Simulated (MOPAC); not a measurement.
# PM6-D3H4 (COSMO acetonitrile) run of C2H4AlBO (SMILES BC#C[O][AlH2])

What is the vertical ionisation energy of C2H4AlBO at PM6-D3H4 (COSMO acetonitrile)? 

The calculation is run with MOPAC 23.2.5.

## 1. Starting point

C2H4AlBO has 9 atoms, charge 0, and is taken as a singlet. SMILES: `BC#C[O][AlH2]`. The shape comes from GFN2-xTB, which is rough for such elements, and wasn't checked as a minimum.

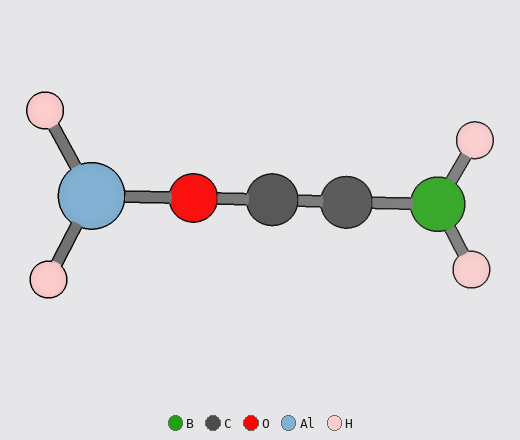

The structure, seen from a chosen angle (boron green, carbon dark grey, oxygen red, aluminium light blue, hydrogen pink).

## 2. Energy and forces at PM6-D3H4 (COSMO acetonitrile)

input.mop

```
1SCF GRADIENTS EPS=35.7 BONDS PM6-D3H4 AUX(PRECISION=9) THREADS=1
gradient of C2H4AlBO

B -2.169650 1 1.733060 1 0.510900 1
C -1.023630 1 0.823030 1 0.239090 1
C -0.096980 1 0.072440 1 0.028580 1
O 0.890860 1 -0.716080 1 -0.207230 1
Al 2.168290 1 -1.730730 1 -0.511760 1
H -2.965950 1 1.435000 1 1.315190 1
H -2.261130 1 2.738660 1 -0.080900 1
H 3.314640 1 -1.219200 1 -1.387390 1
H 2.143540 1 -3.136170 1 0.093530 1
```

On the command line:

```
mopac input.mop
```

input.out, cut to the lines that bear on the results:

```text
MOPAC v23.2.5
PM6-D3H4 CALCULATION RESULTS
[...]
          CARTESIAN COORDINATES
    NO.       ATOM           X           Y           Z
     1         B         -2.1696      1.7331      0.5109
     2         C         -1.0236      0.8230      0.2391
     3         C         -0.0970      0.0724      0.0286
[... 5 lines of this table left out ...]
     9         H          2.1435     -3.1362      0.0935
           Empirical Formula: C2 H4 O B Al  =     9 atoms
      MOLECULAR POINT GROUP   :   C2
      RHF CALCULATION, NO. OF DOUBLY OCCUPIED LEVELS = 12
[...]
     SCF FIELD WAS ACHIEVED
[...]
          FINAL HEAT OF FORMATION =         89.84787 KCAL/MOL =     375.92347 KJ/MOL
          VAN DER WAALS AREA      =        140.23 SQUARE ANGSTROMS
          DIELECTRIC ENERGY       =         -0.18098 EV
[... 7 lines left out ...]
          MOLECULAR WEIGHT        =         81.8445         POINT GROUP:  C2
[... 24 lines left out ...]
       FINAL  POINT  AND  DERIVATIVES
[... 41 lines left out ...]
   1    B       -2.169650000     1.733060000     0.510900000
   2    C       -1.023630000     0.823030000     0.239090000
   3    C       -0.096980000     0.072440000     0.028580000
[... 5 lines of this table left out ...]
   9    H        2.143540000    -3.136170000     0.093530000
[...]
              NET ATOMIC CHARGES AND DIPOLE CONTRIBUTIONS
  ATOM NO.   TYPE          CHARGE      No. of ELECS.   s-Pop       p-Pop       d-Pop
    1          B           0.104905        2.8951     1.09328     1.80181
    2          C          -0.501525        4.5015     1.16453     3.33700
    3          C           0.397335        3.6027     1.04891     2.55376
[... 5 lines of this table left out ...]
    9          H          -0.089052        1.0891     1.08905
 DIPOLE           X         Y         Z       TOTAL
 POINT-CHG.     2.507    -2.010    -0.581     3.265
 HYBRID         0.640    -0.514    -0.145     0.834
 SUM            3.146    -2.525    -0.726     4.099
[...]
 * JOB ENDED NORMALLY *
[...]
```

Run time: 0.06 s. Hardware: 1 thread of Intel Xeon Platinum 8375C at 2.90GHz (Ice Lake), shared host.

## 3. The doublet cation, same level

calc.mop

```
CHARGE=1 GRADIENTS UHF 1SCF EPS=35.7 BONDS PM6-D3H4 THREADS=1 AUX(PRECISION=6)
gradient of C2H4AlBO

B     -2.169650 1     1.733060 1     0.510900 1
C     -1.023630 1     0.823030 1     0.239090 1
C     -0.096980 1     0.072440 1     0.028580 1
O      0.890860 1    -0.716080 1    -0.207230 1
Al     2.168290 1    -1.730730 1    -0.511760 1
H     -2.965950 1     1.435000 1     1.315190 1
H     -2.261130 1     2.738660 1    -0.080900 1
H      3.314640 1    -1.219200 1    -1.387390 1
H      2.143540 1    -3.136170 1     0.093530 1
```

On the command line:

```
mopac calc.mop
```

calc.out, cut to the lines that bear on the results:

```text
MOPAC v23.2.5
PM6-D3H4 CALCULATION RESULTS
[...]
          CARTESIAN COORDINATES
    NO.       ATOM           X           Y           Z
     1         B         -2.1696      1.7331      0.5109
     2         C         -1.0236      0.8230      0.2391
     3         C         -0.0970      0.0724      0.0286
[... 5 lines of this table left out ...]
     9         H          2.1435     -3.1362      0.0935
           Empirical Formula: C2 H4 O B Al  =     9 atoms
      MOLECULAR POINT GROUP   :   C2
          UHF CALCULATION, NO. OF ALPHA ELECTRONS =   12
[...]
     SCF FIELD WAS ACHIEVED
[...]
          FINAL HEAT OF FORMATION =        243.04760 KCAL/MOL =    1016.91117 KJ/MOL
[... 2 lines left out ...]
          DIELECTRIC ENERGY       =         -2.31781 EV
[... 9 lines left out ...]
          MOLECULAR WEIGHT        =         81.8445         POINT GROUP:  C2
[... 24 lines left out ...]
       FINAL  POINT  AND  DERIVATIVES
[... 63 lines left out ...]
              NET ATOMIC CHARGES AND DIPOLE CONTRIBUTIONS
[... 1 line left out ...]
  ATOM NO.   TYPE          CHARGE      No. of ELECS.   s-Pop       p-Pop       d-Pop
    1          B           0.287145        2.7129     1.07709     1.63577
    2          C          -0.197951        4.1980     1.22519     2.97277
    3          C           0.552158        3.4478     1.07131     2.37653
[... 5 lines of this table left out ...]
    9          H          -0.079352        1.0794     1.07935
 DIPOLE           X         Y         Z       TOTAL
 POINT-CHG.    -2.462     1.962     0.590     3.203
 HYBRID         0.788    -0.632    -0.183     1.026
 SUM           -1.674     1.330     0.407     2.176
[...]
                    (S**2)  =    0.761203
[...]
 * JOB ENDED NORMALLY *
[...]
```

It took 0.06 s on 1 thread of Intel Xeon Platinum 8375C at 2.90GHz (Ice Lake), shared host.

## 4. Outcome

Level: PM6-D3H4 (COSMO acetonitrile).

| quantity | value |
| --- | --- |
| singlet C2H4AlBO: dipole moment | 4.10 D |
| singlet C2H4AlBO: HOMO energy | -9.49 eV |
| singlet C2H4AlBO: LUMO energy | -0.35 eV |
| singlet C2H4AlBO: HOMO–LUMO gap | 9.14 eV |
| singlet C2H4AlBO: heat of formation | 89.8 kcal/mol |
| singlet C2H4AlBO: largest force on an atom | 6.515 eV/Å |
| doublet cation: HOMO energy (highest over α and β) | -11.04 eV |
| doublet cation: LUMO energy (lowest over α and β) | -3.73 eV |
| doublet cation: heat of formation | 243.0 kcal/mol |
| doublet cation: ⟨S²⟩ | 0.761 |
| doublet cation: largest force on an atom | 10.618 eV/Å |
| vertical ionisation energy (to the doublet cation) | 6.643 eV |

What this shows: Removing an electron at fixed nuclei costs 6.64 eV (641 kJ/mol). The largest force (singlet C2H4AlBO) is 6.52 eV/Å: the shape isn't a stationary point for this species at this level. The continuum is in equilibrium with both charges, so this lies below a true vertical value in solution, where the slow polarisation stays frozen.
